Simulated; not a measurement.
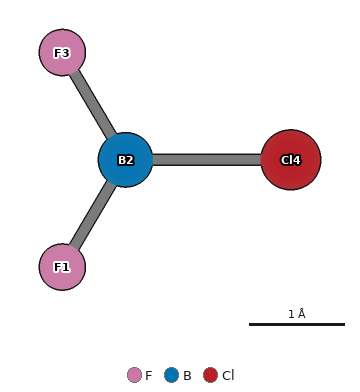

The structure (ball-and-stick view, seen on its broad side; atoms are numbered from 1 in the order of the input). Bond lengths as drawn: B–Cl 1.74 Å and B–F 1.31 Å.

**Single-point calculation, with input and output: BClF₂ (charge +1)**

The run: single-point calculation of BClF₂, charge +1, multiplicity 2. Method and program: FCI/STO-3G, UHF.

The run did not end well. The geometry is that of the parent species in another charge or spin state. The geometry comes from this level: PBE0-D4/def2-TZVP.

### The input
```yaml
crystal:
  periodic: [false, false, false]
  atoms:
    - {symbol: F, position_ang: [-0.173700, -1.254300, -0.546300]}
    - {symbol: B, position_ang: [-0.067100, -0.041300, -0.062000]}
    - {symbol: F, position_ang: [-1.011600, 0.830100, -0.317700]}
    - {symbol: Cl, position_ang: [1.307900, 0.405300, 0.905700]}
basis:
  gaussian:
    orbitals: STO-3G
total_charge: 1
magnetization:
  spin_polarized: true
  initial_magnetization: 1
correlation:
  method: fci
  frozen_orbitals: {B: 1, Cl: 5, F: 1}
accuracy: high
```

Machine: 1 thread of Arm Neoverse V1, 24 GiB of memory available, shared host.

Command:
```bash
dft run in.yaml --threads 1 --pin off --max-ram 2610MiB --events-out events.jsonl --progress --plain --runs-dir runs
```

### Log
```
Functional definition: HF
  name "HF"
  exchange = exact_x
  correlation = 0
443 factors; integrals over basis functions are off by at most 3.2e-8 eV
mean field evaluation 1: about -18357.6677 eV, gradient 2.4e1 eV
mean field evaluation 2: about -18357.7258 eV, gradient 2.4e1 eV
mean field evaluation 4: about -18362.2399 eV, gradient 1.4e0 eV
mean field evaluation 8: about -18362.2717 eV, gradient 4.2e-2 eV
mean field evaluation 16: about -18362.2527 eV, gradient 3.1e-1 eV
mean field evaluation 32: about -18360.4679 eV, gradient 4.5e0 eV
mean field evaluation 64: about -18361.9858 eV, gradient 2.8e0 eV
mean field -18362.27171056 eV, -674.8010389681 hartree, gradient 1.7e-8 eV, S^2 0.751433; 9 other end points of the search recorded, 0 dependent functions left out
8 core orbitals not correlated: weight in the atoms' cores, before any rotation towards them, 1.000 or more for the frozen orbitals, at most 0.000 for the correlated occupied ones
reference -18362.25685613 eV, -674.8004930779 hartree; 12, 11 occupied and 4, 5 virtual orbitals, 443 factors
```

### Outcome

- outcome: stopped at the time limit
- wall time: 3.9 min
- peak memory: 0.92 GiB

### Diagnosis

The run was cut off by its time limit, so the output is incomplete.
